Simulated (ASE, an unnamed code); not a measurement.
# Structural relaxation of random fcc (V, Cr, Ni, Fe, Pd) solid solution (108 atoms)

Aim: bring random fcc (V, Cr, Ni, Fe, Pd) solid solution (108 atoms) to a nearby minimum of the energy and see what moves.

Program: the unnamed code. Level of theory: Kohn-Sham DFT, PBE, PAW (set soft_2), plane waves. Results are calculated unless marked as measured.

In doubt: warnings of the run leave room for a lower electronic state (in some of the runs), so energies may not be the lowest and differences between runs may mislead.

### Step 1. Starting point

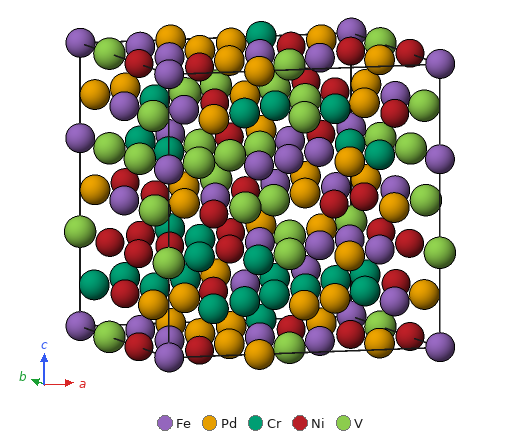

Start, viewed slightly off an axis; iron purple, palladium orange, chromium teal, nickel red, vanadium green. Some periodic images of atoms are drawn too.

The cell holds 108 atoms: 22 Fe, 22 Pd, 22 Cr, 22 Ni and 20 V. Its edges and angles: a = 11.100 Å, b = 11.100 Å, c = 11.100 Å, α = 90.0°, β = 90.0°, γ = 90.0°. It derives from V and Ni, Cr, Fe and Pd. Fcc lattice (a = 3.7 Å, the mean of the end members), 3 x 3 x 3 cells, metal sites filled at random with 20 V, 22 Cr, 22 Ni, 22 Fe, 22 Pd; not relaxed, displaced by a Gaussian of 0.02 Å.

Limits known from the start: The host structure and its lattice constant were typed by rule, without a check against the phase diagram.

### Step 2. Relaxation

The atoms are relaxed in the fixed cell, aiming at the force tolerance of the input.

The input, input.yaml:

```yaml
crystal:
  lattice:
    - [11.1, 0.0, 0.0]
    - [0.0, 11.1, 0.0]
    - [0.0, 0.0, 11.1]
  atoms:
    - { symbol: Fe, position: [0.00127, 0.9986, 0.00109], spin: 2.3 }
    - { symbol: Pd, position: [0.99785, 0.16701, 0.16851] }
    - { symbol: Cr, position: [0.1657, 0.00165, 0.16642], spin: 1.0 }
    - { symbol: Ni, position: [0.16831, 0.16665, 0.00197], spin: 0.7 }
    [... 98 atom lines left out ...]
    - { symbol: Fe, position: [0.8351, 0.6658, 0.49848], spin: 2.3 }
    - { symbol: Pd, position: [0.83583, 0.83079, 0.33331] }
    - { symbol: Fe, position: [0.66709, 0.67008, 0.6677], spin: 2.3 }
    - { symbol: V, position: [0.6641, 0.83288, 0.83505] }
    - { symbol: Ni, position: [0.83236, 0.66844, 0.83471], spin: 0.7 }
    - { symbol: Ni, position: [0.83479, 0.83523, 0.66633], spin: 0.7 }
magnetization:
  spin_polarized: true
kpoints:
  mp_grid: { grid: [2, 2, 2] }
hamiltonian:
  xc: pbe
scf:
  occupations: { method: fermi_dirac, width: 0.1 }
output:
  forces: true
relax:
  f_tol: 0.03
  max_steps: 49
```

Command:

```bash
dft run input.yaml --threads 32 --pin off --max-ram 143360MiB --backend cuda --events-out ev --progress --plain --runs-dir out
```

It took 5.4 min on 1 × NVIDIA GB200 with 32 threads of Arm Neoverse V2, shared host; peak memory 36 GiB; 32 min of CPU time.

That memory is the host's; the program planned up to 70.3 GiB on the GPU. Forces of this run were stored rounded, and per-atom blocks of the log weren't kept.

The program notes that starting moments were not kept. Further notices: minimisation begun.

The steps of the relaxation:

```
step  energy less that of the first step (eV)  largest force component (eV/Å)
   1                                   0.0000                          1.3288
   2                                  -2.5826                          0.7270
   3                                  -3.7855                          0.3650
   4                                  -4.0054                          0.3078
   5                                  -4.1404                          0.1547
   6                                  -4.1632                          0.3369
   7                                  -4.2054                          0.0480
   8                                  -4.2116                          0.0600
   9                                  -4.2141                          0.0124
```

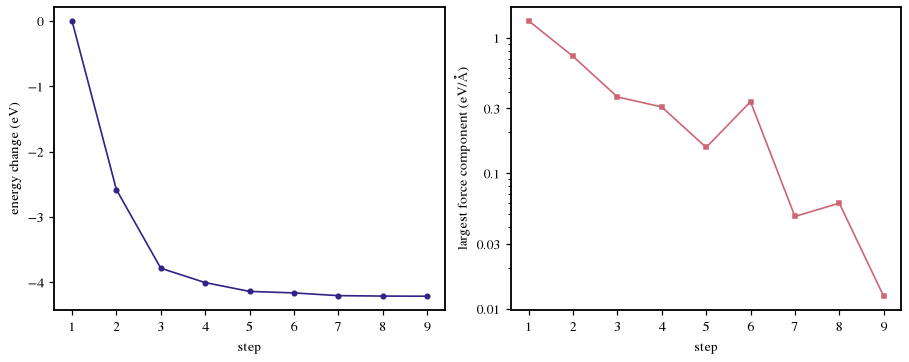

Energy and largest force along the relaxation.

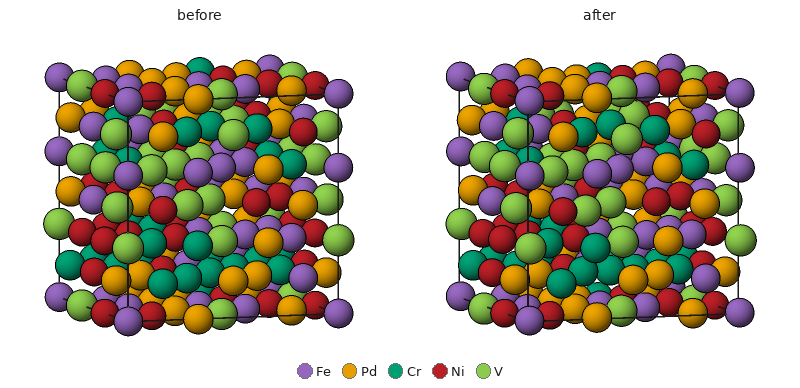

The structure before and after the relaxation, drawn at the same scale.

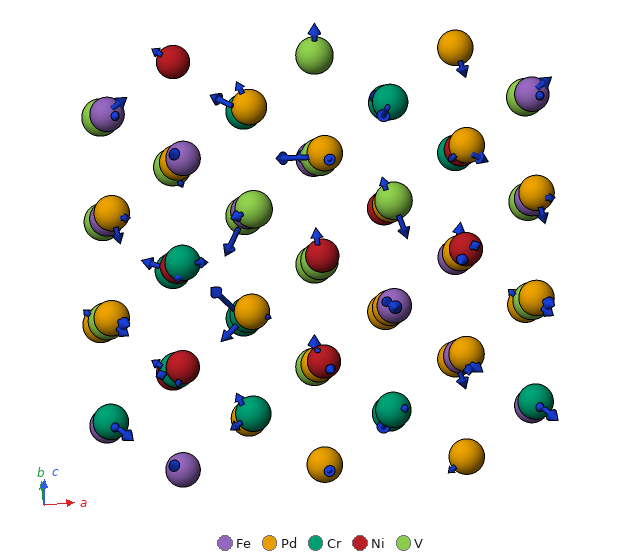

Displacements in the relaxation, exaggerated; the longest in the cell stands for 0.42 Å. Drawn is a slice 4 Å thick, seen at a slant to the ac plane.

The atoms that moved most (Å):

```csv
atom,dx,dy,dz,length
V47,-0.270,0.240,-0.220,0.423
Cr38,-0.225,-0.060,0.352,0.422
V21,0.073,0.337,0.020,0.346
Cr73,-0.043,0.151,-0.286,0.326
V42,-0.121,-0.060,-0.267,0.299
V33,0.063,-0.250,0.140,0.293
V60,0.024,-0.268,0.007,0.269
V94,-0.012,-0.037,0.257,0.260
```

The relaxation changed the energy by -39.0 meV/atom, and atoms moved by 0.16 Å r.m.s., 0.42 Å at most.

### Step 3. Local order after relaxation

Density 8.53 g/cm³, 12.66 Å³ an atom.

g(r), total and by pair (bins of 0.2 Å):

| r (Å) | total | Cr-Cr | Cr-Fe | Cr-Ni | Cr-Pd | Cr-V | Fe-Fe |
| --- | --- | --- | --- | --- | --- | --- | --- |
| 2.30 | 0.14 | 1.23 | 0.40 | 0.00 | 0.00 | 0.00 | 0.00 |
| 2.50 | 3.68 | 4.28 | 4.60 | 5.80 | 2.06 | 4.33 | 5.27 |
| 2.70 | 4.75 | 2.83 | 4.24 | 3.00 | 6.02 | 3.57 | 1.60 |
| 2.90 | 0.25 | 0.26 | 0.13 | 0.14 | 0.69 | 0.74 | 0.28 |
| 3.10 | 0.04 | 0.25 | 0.00 | 0.00 | 0.00 | 0.13 | 0.00 |
| 3.30 | 0.04 | 0.00 | 0.00 | 0.00 | 0.10 | 0.22 | 0.00 |
| 3.50 | 0.47 | 0.55 | 0.37 | 0.46 | 0.36 | 0.81 | 0.18 |
| 3.70 | 1.22 | 1.48 | 0.82 | 1.25 | 1.29 | 0.46 | 1.80 |
| 3.90 | 0.42 | 0.61 | 0.37 | 0.52 | 0.45 | 0.49 | 0.15 |
| 4.10 | 0.10 | 0.27 | 0.00 | 0.07 | 0.20 | 0.29 | 0.00 |
| 4.30 | 0.73 | 0.60 | 0.89 | 0.95 | 0.71 | 1.27 | 0.47 |
| 4.50 | 3.47 | 1.56 | 3.44 | 4.04 | 3.60 | 2.91 | 4.42 |
| 4.70 | 1.54 | 1.74 | 1.44 | 1.35 | 2.21 | 1.37 | 1.45 |
| 4.90 | 0.15 | 0.29 | 0.28 | 0.14 | 0.09 | 0.31 | 0.00 |
| 5.10 | 0.86 | 0.78 | 1.24 | 0.94 | 1.03 | 0.47 | 0.69 |
| 5.30 | 1.12 | 0.81 | 0.89 | 1.04 | 1.29 | 0.83 | 1.13 |
| 5.50 | 0.33 | 0.74 | 0.37 | 0.33 | 0.41 | 0.82 | 0.00 |
| 5.70 | 1.12 | 1.23 | 1.13 | 0.93 | 1.24 | 1.05 | 0.89 |
| 5.90 | 1.78 | 1.88 | 1.81 | 1.92 | 1.36 | 1.18 | 2.21 |
| 6.10 | 0.45 | 0.61 | 0.52 | 0.42 | 0.58 | 0.50 | 0.18 |
| 6.30 | 0.48 | 0.22 | 0.62 | 0.45 | 0.48 | 0.59 | 0.45 |
| 6.50 | 0.52 | 0.27 | 0.43 | 0.54 | 0.48 | 0.68 | 0.54 |
| 6.70 | 0.90 | 1.29 | 1.06 | 1.07 | 0.79 | 1.29 | 0.79 |
| 6.90 | 2.82 | 2.04 | 2.91 | 2.62 | 2.24 | 2.55 | 3.30 |
| 7.10 | 1.29 | 1.57 | 1.27 | 1.26 | 1.42 | 1.75 | 0.86 |
| 7.30 | 0.33 | 0.34 | 0.27 | 0.34 | 0.44 | 0.35 | 0.29 |
| 7.50 | 0.31 | 0.56 | 0.22 | 0.36 | 0.32 | 0.33 | 0.32 |
| 7.70 | 1.05 | 1.29 | 0.88 | 1.15 | 1.04 | 1.02 | 1.16 |

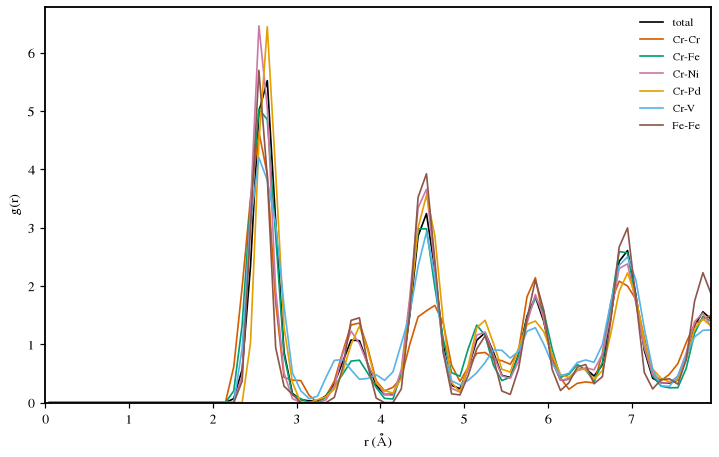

Pair distribution functions, lightly smoothed.

Neighbours by pair of elements; one cutoff, the widest of the pairs' first minima of g(r), serves all pairs of this metal (cutoffs were set anew for this text, so counts can differ from the run's own analysis):

```csv
pair A-B,cutoff (Å),bonds,mean length (Å),spread (Å),shortest (Å),B about A,A about B
Cr-Cr,3.18,26,2.58,0.158,2.32,2.36,2.36
Cr-Fe,3.18,56,2.60,0.106,2.39,2.54,2.54
Cr-Ni,3.18,53,2.59,0.089,2.45,2.41,2.41
Cr-Pd,3.18,55,2.66,0.081,2.52,2.5,2.5
Cr-V,3.18,49,2.64,0.15,2.4,2.23,2.45
Fe-Fe,3.18,21,2.57,0.081,2.47,1.91,1.91
Fe-Ni,3.18,58,2.58,0.067,2.46,2.64,2.64
Fe-Pd,3.18,56,2.66,0.06,2.55,2.54,2.54
Fe-V,3.18,52,2.59,0.132,2.33,2.36,2.6
Ni-Ni,3.18,26,2.59,0.066,2.46,2.36,2.36
Ni-Pd,3.18,57,2.64,0.051,2.54,2.59,2.59
Ni-V,3.18,44,2.60,0.089,2.45,2,2.2
Pd-Pd,3.18,23,2.69,0.041,2.62,2.09,2.09
Pd-V,3.18,50,2.65,0.064,2.55,2.27,2.5
V-V,3.18,24,2.73,0.15,2.50,2.4,2.4
```

How many atoms have how many bonded neighbours:

```
element  mean  12  13
     Cr  12.0  21   1
     Fe    12  22   0
     Ni    12  22   0
     Pd    12  22   0
      V  12.2  17   3
```

Bond length by coordination (bonds to H left out):

```csv
element,coordination,atoms,mean bond length (Å)
Cr,12,21,2.61
Cr,13,1,2.69
V,12,17,2.64
V,13,3,2.67
```

For some of the pairs, g(r) has its first main peak near 2.55 Å (Cr-Cr), 2.61 Å (Cr-Fe), 2.56 Å (Cr-Ni), 2.64 Å (Cr-Pd), 2.54 Å (Cr-V) and 2.56 Å (Fe-Fe). With the cutoffs above, 95 % of Cr atoms have 12, all Fe atoms have 12, all Ni atoms have 12 and all Pd atoms have 12 bonded neighbours.

### Step 4. Single point at the relaxed geometry

The electronic structure is read at the final geometry, in a run of its own.

The input, input.yaml:

```yaml
crystal:
  lattice:
    - [11.1, 0.0, 0.0]
    - [0.0, 11.1, 0.0]
    - [0.0, 0.0, 11.1]
  atoms:
    - { symbol: Fe, position: [0.00441, 0.9926, 0.00553], spin: 2.3 }
    - { symbol: Pd, position: [0.99294, 0.1697, 0.17248] }
    - { symbol: Cr, position: [0.15776, 0.99667, 0.16835], spin: 1.0 }
    - { symbol: Ni, position: [0.16066, 0.17249, 0.00382], spin: 0.7 }
    [... 98 atom lines left out ...]
    - { symbol: Fe, position: [0.83641, 0.66118, 0.50386], spin: 2.3 }
    - { symbol: Pd, position: [0.83614, 0.82154, 0.33154] }
    - { symbol: Fe, position: [0.66846, 0.66283, 0.66914], spin: 2.3 }
    - { symbol: V, position: [0.67018, 0.82197, 0.81923] }
    - { symbol: Ni, position: [0.82901, 0.6569, 0.83153], spin: 0.7 }
    - { symbol: Ni, position: [0.8315, 0.8226, 0.66901], spin: 0.7 }
magnetization:
  spin_polarized: true
kpoints:
  mp_grid: { grid: [2, 2, 2] }
hamiltonian:
  xc: pbe
scf:
  occupations: { method: fermi_dirac, width: 0.1 }
output:
  forces: true
  stress: true
  populations: intrinsic
  dos:
    method: { smearing: { sigma: 0.1 } }
    de: 0.1
    projected: { site_lists: { Cr: [Cr], Fe: [Fe], Ni: [Ni], Pd: [Pd], V: [V] } }
  eigenvalues: true
  write_density: true
  write_potential: true
  volumetric_format: npy
```

Elapsed: 3.5 min, on 1 × NVIDIA GB200 with 32 threads; peak memory 36 GiB.

That memory is the host's; the program planned up to 62.2 GiB on the GPU.

The program notes that the stability of the SCF solution was not settled.

Numbers from this run:

```
free energy                             : -513004.1670 eV
free energy per atom                    : -4750.0386 eV/atom
SCF cycles                              : 77
pressure                                : -0.3124 GPa
r.m.s. force component                  : 0.00398 eV/Å
longest force                           : 0.01649 eV/Å
Fermi energy                            : 18.39 eV
levels partly filled by over 2 per cent : 795
total moment                            : 33.51 μB
absolute moment                         : 92.76 μB
```

Intrinsic-atomic-orbital charges by element and coordination:

```
element  coordination  atoms  mean charge (e)  spread    least    most
     Cr           all     22           -0.127  0.0579   -0.242  -0.001
     Cr            12     21           -0.128   0.059   -0.242  -0.001
     Cr            13      1           -0.103       -   -0.103  -0.103
     Fe           all     22           0.0987  0.0692  -0.0297   0.257
     Ni           all     22            0.107  0.0268   0.0665   0.173
     Pd           all     22           -0.200  0.0373   -0.284  -0.124
      V           all     20            0.133  0.0344   0.0539   0.209
      V            12     17            0.133  0.0363   0.0539   0.209
      V            13      3            0.131  0.0204    0.102   0.148
```

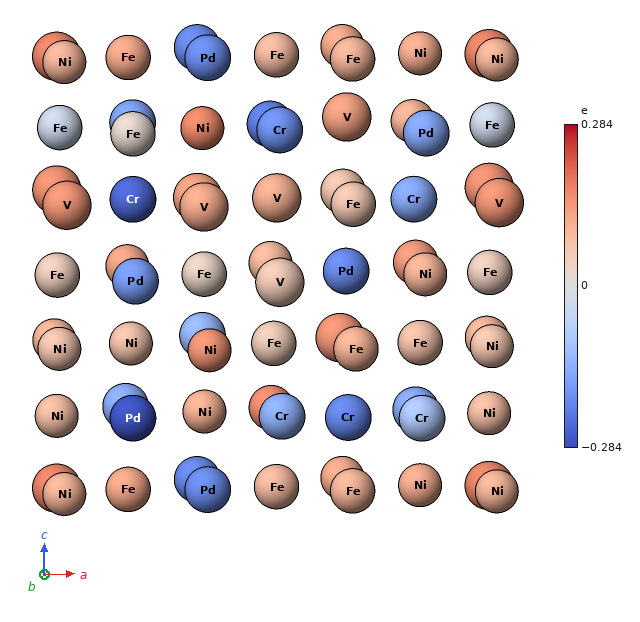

Atoms coloured by intrinsic-atomic-orbital charge. Drawn is a slice 4 Å thick, seen along the normal of the ac plane.

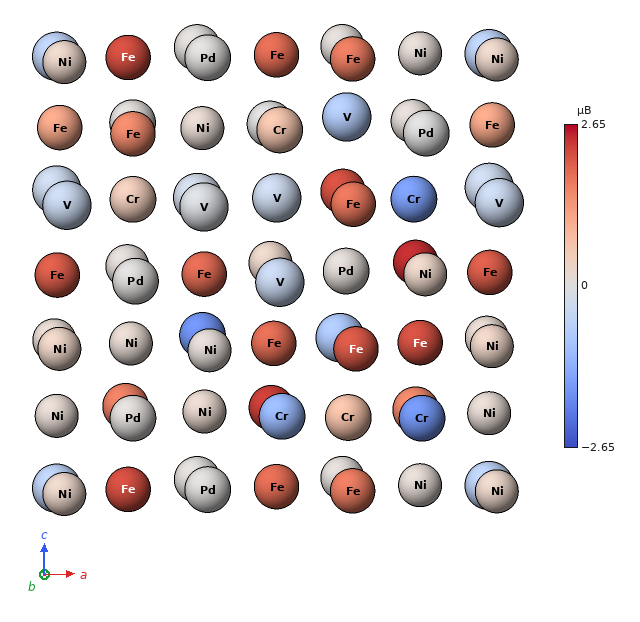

Atoms coloured by their magnetic moment. Drawn is a slice 4 Å thick, seen along the normal of the ac plane.

Charge against the make-up of the first shell:

```
Pd neighbours of Fe  atoms  mean charge (e)
                  1      7            0.033
                  2      5            0.079
                  3      4            0.108
                  4      4            0.167
                  5      1            0.189
                  6      1            0.257
```

Magnetic moments by element and coordination:

```csv
element,coordination,atoms,mean moment (μB),spread,least,most
Cr,all,22,-0.216,1.37,-2.36,2.38
Cr,12,21,-0.178,1.39,-2.36,2.38
Cr,13,1,-1.01,-,-1.01,-1.01
Fe,all,22,1.99,0.404,1.10,2.65
Ni,all,22,0.178,0.0923,0.029,0.339
Pd,all,22,0.0489,0.0308,0.0015,0.107
V,all,20,-0.383,0.282,-0.797,0.378
V,12,17,-0.403,0.299,-0.797,0.378
V,13,3,-0.268,0.102,-0.360,-0.125
```

States in the cell by windows of 1 eV, zero at the Fermi level; some projections on atomic orbitals stand beside the total:

| from (eV) | to (eV) | total up | total down | Fe d | Cr d |
| --- | --- | --- | --- | --- | --- |
| -18 | -9 | 0.0 | 0.0 | 0.0 | 0.0 |
| -9 | -8 | 0.1 | 0.1 | 0.0 | 0.0 |
| -8 | -7 | 2.9 | 2.9 | 0.0 | 0.0 |
| -7 | -6 | 6.8 | 6.8 | 0.1 | 0.2 |
| -6 | -5 | 25.2 | 21.6 | 2.3 | 2.4 |
| -5 | -4 | 66.7 | 62.6 | 11.3 | 8.9 |
| -4 | -3 | 71.1 | 57.1 | 24.0 | 14.9 |
| -3 | -2 | 94.0 | 76.8 | 38.7 | 21.8 |
| -2 | -1 | 104.4 | 97.4 | 42.8 | 31.0 |
| -1 | 0 | 69.0 | 81.1 | 32.0 | 34.5 |
| 0 | 1 | 54.9 | 73.4 | 29.7 | 33.9 |
| 1 | 2 | 65.7 | 78.3 | 26.4 | 45.4 |

The stored curve holds about 847 of the 1712 electrons; the rest, give or take the few that broadening carries across the Fermi level, lie in deeper levels below its range.

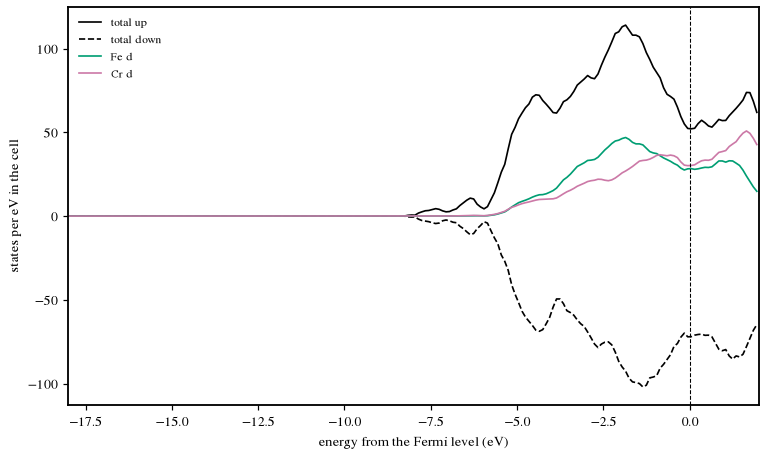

Total and projected density of states, with the broadening of the input. Down spins are drawn downwards.

Not all projections were asked for or kept, so they needn't add up to the total.

The levels nearest the highest filled one (over half full), pooled over k-points and spins:

| level less the highest filled one (eV) | occupation |
| --- | --- |
| -0.0064 | 0.519 |
| -0.0044 | 0.514 |
| -0.0033 | 0.511 |
| -0.0016 | 0.507 |
| -0.001 | 0.506 |
| 0 | 0.503 |
| 0.0016 | 0.499 |
| 0.0033 | 0.495 |
| 0.0037 | 0.494 |
| 0.0038 | 0.494 |
| 0.0048 | 0.491 |
| 0.0063 | 0.487 |

Mean intrinsic-atomic-orbital charges: Cr -0.13, Fe +0.10, Ni +0.11, Pd -0.20, V +0.13 e. Among metals such projection charges depend strongly on the orbitals used and are no measure of ionicity. The charge on Fe changes by +0.043 e for each Pd neighbour that takes the place of another kind, on average. The cell holds a total moment of 33.5 μB, from site moments of up to 2.6 μB that point both ways; no search proves this magnetic order the lowest.

### Step 5. Results

```yaml
energy_change_in_the_relaxation: -39.02 meV/atom
r_m_s_displacement: 0.157 Å
largest_displacement: 0.423 Å
free_energy_per_atom: -4750.0386 eV/atom
density: 8.528 g/cm³
pressure: -0.3124 GPa
r_m_s_force_component: 0.00398 eV/Å
wall_time_of_the_2_dft_runs: 8.9 min
```

What this shows: Relaxation lowers the energy by 39.0 meV/atom and moves atoms by 0.16 Å r.m.s. By the final cutoffs 0 of 648 bonded pairs parted and 2 joined. First to last step the energy falls by 4.214 eV; the largest move, 0.42 Å, is that of V47, with 1 other atom within 2 % of it. With the cutoffs above, 95 % of Cr atoms have 12, all Fe atoms have 12, all Ni atoms have 12 and all Pd atoms have 12 bonded neighbours. 795 levels are partly filled, by over 2 % (on the run's k-points), as in a metal. The cell holds a total moment of 33.5 μB, from site moments of up to 2.6 μB that point both ways; no search proves this magnetic order the lowest.

What to keep in mind: The run was spin polarised, started with 66 parallel moments, ending at 33.5 μB in the cell; that starting order needn't be the real material's, and it bears on forces, charges and levels.

[Logs are printed without paths, hosts, clocks, repeated set-up lines and the standing remarks that a program may print on its own settings, such as how far it seeks lower states.]

[Hosts, paths, dates, database ids (printed as entryN), source tags and the programs' standing remarks are cut or masked in the printed files.]
